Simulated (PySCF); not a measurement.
C5H12AlClO2 (SMILES CC[O+](CC(C)=O)[AlH2-][Cl])

```xyz
21

C    -2.3777   -0.9201   -0.0939
C    -1.4011   -0.1202   -0.9440
O    -0.4556    0.5981   -0.1558
C     0.5524   -0.1508    0.4864
C     1.6287   -0.6633   -0.4676
C     2.8857   -1.1024    0.2270
O     1.4719   -0.6957   -1.6582
Al   -0.5501    2.4455    0.3249
Cl   -1.3185    2.4140    2.2316
H    -3.1865   -1.2834   -0.7214
H    -1.9020   -1.7798    0.3737
H    -2.7944   -0.2800    0.6814
H    -0.8732   -0.7550   -1.6604
H    -1.9385    0.6624   -1.4861
H     0.1236   -0.9950    1.0402
H     1.0094    0.5374    1.2076
H     3.4662   -1.7518   -0.4228
H     3.4776   -0.2135    0.4424
H     2.6658   -1.6004    1.1671
H     0.9805    2.7489    0.2534
H    -1.4733    2.9223   -0.8260
```

Geometry: GFN2-xTB.

Method: PBE0/pcSseg-1, SCF density, gas phase, non-relativistic (PySCF).

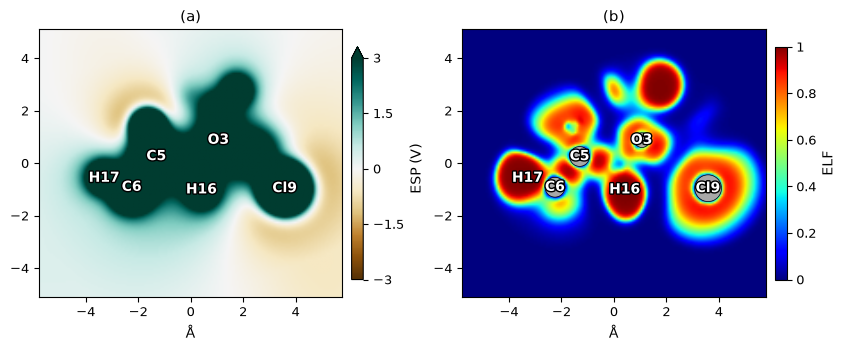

Figure 1. (a) molecular electrostatic potential; (b) ELF on the plane of atoms C5, C6 and H17. Grey discs cover the atomic cores in the ELF map.

What do the fields say about this system?

Answer. The section cuts through O, C, Cl and H sites.
C–C (1.50 Å): the ELF peaks at about 0.95 between the atoms; localised, covalent bonding.
C–H (1.09 Å): the ELF climbs to about 1 towards the hydrogen, as it does in any bond to H (a covalent bond by its length).
The ELF also peaks beside Cl9 and O7, away from the bonds: lone-pair regions.
In this plane, outside the dense part of the molecule, the potential is most negative (−1.2 V) near Cl9.

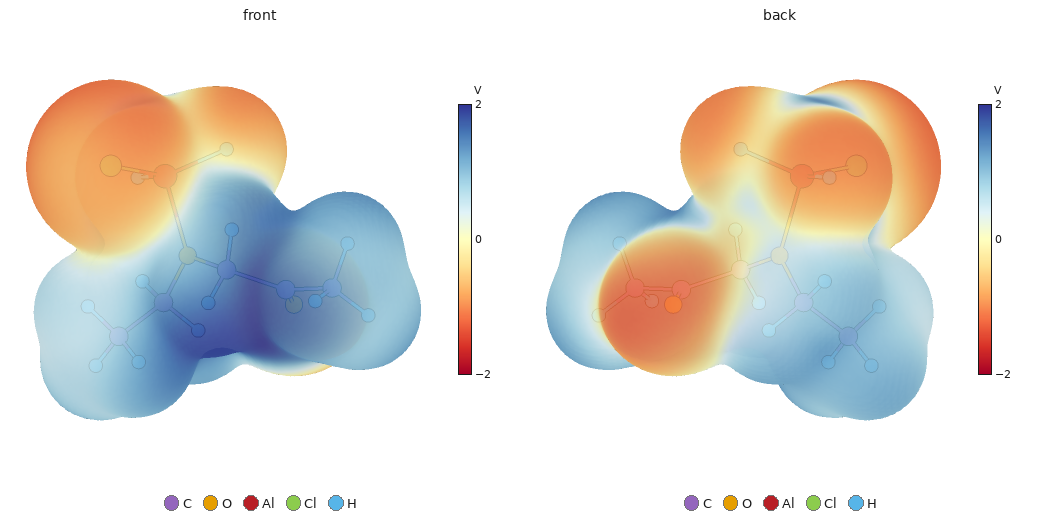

Figure 2. The molecular electrostatic potential painted on the density surface at 0.002 e/bohr³, seen from the front and from behind; the colour scale runs from red (negative) to blue (positive).

Which sites attract a positive test charge, and which a negative one?

Answer. A positive charge is drawn to the negative regions and a negative charge to the positive ones. The most negative region (about −1.2 V) lies over O7, the most positive (about +1.9 V) over C4, C5, H15 and H19. O7 is a likely acceptor of a hydrogen bond.

How polar is the molecule by this calculation?

Answer. Its dipole moment is 5.61 D.

The PBE0/pcSseg-1 NMR shielding run behind this (21 atoms in its input) needed 98 s (wall time) on one thread of Arm Neoverse V1, with a peak memory of 1 GiB. The host was shared with other jobs, which can slow a run.
